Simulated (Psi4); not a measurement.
# Single-point calculation of CH6FNSSi

- system: CH6FNSSi, SMILES NC(F)([SiH3])S
- method: wB97X-D/6-31G*, RKS (Psi4 1.11)

The geometry comes from this level: PBE0-D4/def2-TZVP.

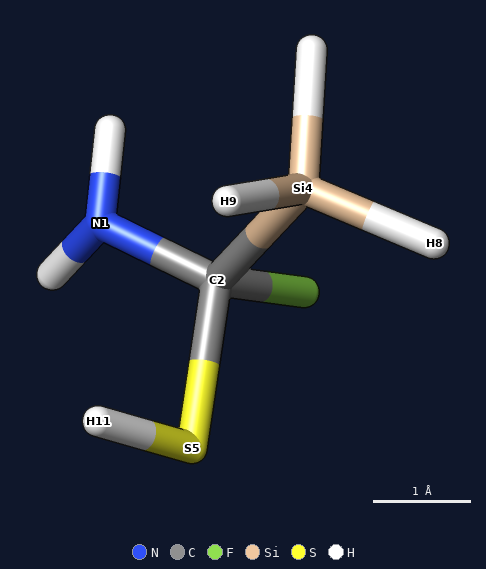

The structure (stick view, seen at a tilt; atoms are numbered from 1 in the order of the input).

**Input (calc.py)**
```python
import psi4

psi4.set_memory('1600 MB')
psi4.set_num_threads(1)
psi4.set_output_file('output.dat', False)

mol = psi4.geometry("""
N     -0.255900     0.937900     1.111700
C      0.048700     0.532000    -0.191700
F      1.057800     1.325800    -0.790200
Si     0.626800    -1.285500    -0.288300
S     -1.378700     0.805600    -1.303800
H      0.510600     0.799900     1.757600
H     -0.603600     1.888400     1.155800
H      1.130100    -1.552400    -1.654400
H     -0.525900    -2.161600     0.032800
H      1.708200    -1.499600     0.713800
H     -2.252900     0.152500    -0.522700
units angstrom
symmetry c1
""")

psi4.set_options({
    'basis': '6-31G*',
    'reference': 'rks',
    'scf_type': 'df',
    'guess': 'sapgau',
})

E, wfn = psi4.energy('wb97x-d', return_wfn=True)
print('E =', round(E, 9))
```

Run as:
```bash
python calc.py
```

**What the program printed**
```
Psi4 1.11 release

   => Loading Basis Set <=

    Name: 6-31G*
    Role: ORBITAL
    Keyword: BASIS

   => WB97X-D: Empirical Dispersion <=

    Chai and Head-Gordon Dispersion Correction

        s6 =       1.000000

         ---------------------------------------------------------
                                   SCF
                              RKS Reference
                        1 Threads,   1525 MiB Core
         ---------------------------------------------------------

  ==> Geometry <==

    Molecular point group: c1
    Full point group: C1

    Geometry (in Angstrom), charge = 0, multiplicity = 1:

       Center              X                  Y                   Z               Mass
    ------------   -----------------  -----------------  -----------------  -----------------
         N           -0.170490857571     0.648644999327     1.562180282348    14.003074004430
         C            0.134109142429     0.242744999327     0.258780282348    12.000000000000
         F            1.143209142429     1.036544999327    -0.339719717652    18.998403162730
         SI           0.712209142429    -1.574755000673     0.162180282348    27.976926534650
         S           -1.293290857571     0.516344999327    -0.853319717652    31.972071174400
         H            0.596009142429     0.510644999327     2.208080282348     1.007825032230
         H           -0.518190857571     1.599144999327     1.606280282348     1.007825032230
         H            1.215509142429    -1.841655000673    -1.203919717652     1.007825032230
         H           -0.440490857571    -2.450855000673     0.483280282348     1.007825032230
         H            1.793609142429    -1.788855000673     1.164280282348     1.007825032230
         H           -2.167490857571    -0.136755000673    -0.072219717652     1.007825032230

  Running in c1 symmetry.

  Rotational constants: A =      0.12173  B =      0.08029  C =      0.06941 [cm^-1]
  Rotational constants: A =   3649.41077  B =   2407.06566  C =   2080.98005 [MHz]
  Nuclear repulsion =  307.606974284243336

  Charge       = 0
  Multiplicity = 1
  Electrons    = 58
  Nalpha       = 29
  Nbeta        = 29

  ==> Algorithm <==

  SCF Algorithm Type is DF.
  DIIS enabled.
  MOM disabled.
  Fractional occupation disabled.
  Guess Type is SAPGAU.
  Energy threshold   = 1.00e-06
  Density threshold  = 1.00e-06
  Integral threshold = 1.00e-12

  ==> Primary Basis <==

  Basis Set: 6-31G*
    Blend: 6-31G*
    Number of shells: 46
    Number of basis functions: 95
    Number of Cartesian functions: 95
    Spherical Harmonics?: false
    Max angular momentum: 2

  ==> DFT Potential <==

   => LibXC <=

    Version 7.1.2

   => Composite Functional: WB97X-D <=

    wB97X-D Hyb-GGA Exchange-Correlation Functional

    Deriv               =              1
    GGA                 =           TRUE
    Meta                =          FALSE

    Exchange Hybrid     =           TRUE
    MP2 Hybrid          =          FALSE

   => Exchange-Correlation Functionals <=

    1.0000   wB97X-D range-separated functional

   => Exact (HF) Exchange <=

    0.7780            HF,LR [omega = 0.2000]
    0.2220               HF

   => LibXC Density Thresholds  <==

    XC_HYB_GGA_XC_WB97X_D:  1.00E-14

   => Molecular Quadrature <=

    Radial Scheme          =       TREUTLER
    Pruning Scheme         =           NONE
    Nuclear Scheme         =       TREUTLER

    Blocking Scheme        =         OCTREE
    BS radius alpha        =              1
    Pruning alpha          =              1
    Radial Points          =             75
    Spherical Points       =            302
    Total Points           =         235798
    Total Blocks           =           1792
    Max Points             =            256
    Max Functions          =             93
    Weights Tolerance      =       1.00E-15

   => Loading Basis Set <=

    Name: (6-31G* AUX)
    Role: JKFIT
    Keyword: DF_BASIS_SCF

   => Loading Basis Set <=

    Name: SAP_HELFEM_LARGE
    Role: ORBITAL
    Keyword: SAPGAU_BASIS

  ==> Integral Setup <==

  DFHelper Memory: AOs need 0.136 GiB; user supplied 0.600 GiB.
  SCF_SUBTYPE=INCORE selected. In-core MEM_DF algorithm will be used.
  Using in-core AOs.

  ==> MemDFJK: Density-Fitted J/K Matrices <==

    J tasked:                   Yes
    K tasked:                   Yes
    wK tasked:                  Yes
    Omega:                2.000E-01
    Memory [MiB]:               614
    Algorithm:                 Core
    Schwarz Cutoff:           1E-12
    Mask sparsity (%):       0.9529
    Fitting Condition:        1E-10

   => Auxiliary Basis Set <=

  Basis Set: (6-31G* AUX)
    Blend: CC-PVDZ-JKFIT
    Number of shells: 198
    Number of basis functions: 653
    Number of Cartesian functions: 653
    Spherical Harmonics?: false
    Max angular momentum: 3

  Cached 100.0% of DFT collocation blocks in 0.517 [GiB].

  Minimum eigenvalue in the overlap matrix is 3.8766582313E-03.
  Reciprocal condition number of the overlap matrix is 5.6724282929E-04.
    Using symmetric orthogonalization.

  ==> Pre-Iterations <==

   -------------------------------------------------------
    Irrep   Nso     Nmo     Nalpha   Nbeta   Ndocc  Nsocc
   -------------------------------------------------------
     A         95      95      29      29      29       0
   -------------------------------------------------------
    Total      95      95      29      29      29       0
   -------------------------------------------------------

  ==> Iterations <==

                           Total Energy        Delta E     RMS |[F,P]|

   @DF-RKS iter   1:  -882.58769337622437   -8.82588e+02   1.63187e-02 ADIIS/DIIS
   @DF-RKS iter   2:  -882.30995381152195    2.77740e-01   1.76026e-02 ADIIS/DIIS
   @DF-RKS iter   3:  -883.86175975493848   -1.55181e+00   1.21230e-03 ADIIS/DIIS
   @DF-RKS iter   4:  -883.86767668601817   -5.91693e-03   9.45160e-04 ADIIS/DIIS
   @DF-RKS iter   5:  -883.87029794721479   -2.62126e-03   1.89520e-04 ADIIS/DIIS
   @DF-RKS iter   6:  -883.87047055850690   -1.72611e-04   4.03914e-05 DIIS
   @DF-RKS iter   7:  -883.87048531268249   -1.47542e-05   8.43392e-06 DIIS
   @DF-RKS iter   8:  -883.87048627967658   -9.66994e-07   2.70842e-06 DIIS
   @DF-RKS iter   9:  -883.87048635957012   -7.98935e-08   8.04629e-07 DIIS
  Energy and wave function converged.

  ==> Post-Iterations <==

   Electrons on quadrature grid:
      Ntotal   =   58.0000265721 ; deviation = 2.657e-05

    Orbital Energies [Eh]
    ---------------------

    Doubly Occupied:

       1A    -89.045608     2A    -66.282716     3A    -24.807098
       4A    -14.465271     5A    -10.427198     6A     -8.068499
       7A     -6.018444     8A     -6.014836     9A     -6.007975
      10A     -5.401853    11A     -3.746163    12A     -3.745840
      13A     -3.745607    14A     -1.288116    15A     -1.023031
      16A     -0.863490    17A     -0.730338    18A     -0.653138
      19A     -0.607926    20A     -0.602432    21A     -0.552123
      22A     -0.525235    23A     -0.465174    24A     -0.454415
      25A     -0.437316    26A     -0.428449    27A     -0.389684
      28A     -0.366317    29A     -0.327736

    Virtual:

      30A      0.076077    31A      0.109034    32A      0.129122
      33A      0.140537    34A      0.148812    35A      0.182131
      36A      0.211116    37A      0.220576    38A      0.239749
      39A      0.280926    40A      0.303016    41A      0.318513
      42A      0.359082    43A      0.418356    44A      0.438302
      45A      0.462382    46A      0.481403    47A      0.520887
      48A      0.579274    49A      0.599590    50A      0.680723
      51A      0.710104    52A      0.741255    53A      0.761476
      54A      0.791259    55A      0.814233    56A      0.818073
      57A      0.854251    58A      0.865488    59A      0.927136
      60A      0.960774    61A      1.008075    62A      1.017665
      63A      1.040863    64A      1.063576    65A      1.111280
      66A      1.144081    67A      1.209008    68A      1.221250
      69A      1.253745    70A      1.287329    71A      1.313990
      72A      1.463047    73A      1.487878    74A      1.510542
      75A      1.590590    76A      1.619977    77A      1.851433
      78A      1.948905    79A      1.960195    80A      2.016044
      81A      2.108258    82A      2.138901    83A      2.188456
      84A      2.276212    85A      2.305763    86A      2.431874
      87A      2.646820    88A      2.652006    89A      2.798515
      90A      3.042036    91A      3.142352    92A      3.861643
      93A      4.015014    94A      4.388471    95A      4.519532

    Final Occupation by Irrep:
              A
    DOCC [    29 ]
    NA   [    29 ]
    NB   [    29 ]

  @DF-RKS Final Energy:  -883.87048635957012

   => Energetics <=

    Nuclear Repulsion Energy =            307.6069742842433357
    One-Electron Energy =               -1832.8514295368081548
    Two-Electron Energy =                 692.6568988060267884
    DFT Exchange-Correlation Energy =     -51.2783379444696052
    Empirical Dispersion Energy =          -0.0045919685624186
    VV10 Nonlocal Energy =                  0.0000000000000000
    Total Energy =                       -883.8704863595701227

Computation Completed

Properties will be evaluated at   0.000000,   0.000000,   0.000000 [a0]

Properties computed using the SCF density matrix

 Multipole Moments:

 ------------------------------------------------------------------------------------
     Multipole            Electronic (a.u.)      Nuclear  (a.u.)        Total (a.u.)
 ------------------------------------------------------------------------------------

 L = 1.  Multiply by 2.5417464519 to convert [e a0] to [Debye]
 Dipole X            :          0.5722265           -0.6475520           -0.0753255
 Dipole Y            :          4.6815493           -4.8518530           -0.1703037
 Dipole Z            :         -3.3629451            4.2209988            0.8580537
 Magnitude           :                                                    0.8780282

 ------------------------------------------------------------------------------------

	total time  =          6 seconds =       0.10 minutes
```

**Standard output**
```
E = -883.87048636
```

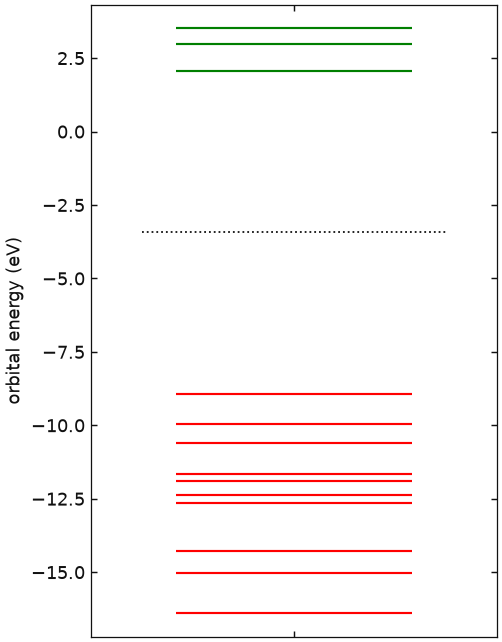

Orbital energies near the frontier; the dotted line parts filled from empty levels, and levels within 0.02 eV of each other stand side by side. Highest filled −8.92 eV, lowest empty 2.07 eV, 10.99 eV apart.

**Summary**

```tsv
quantity	value
outcome	converged
total energy	−883.870486 hartree
dispersion energy	−0.004592 hartree
basis functions	95
HOMO	−8.92 eV
LUMO	2.07 eV
dipole moment	2.23 D
hardware	1 thread of Intel Xeon (Granite Rapids), 64 GiB of memory available, shared host
wall time	6.9 s
peak memory	0.9 GiB
```
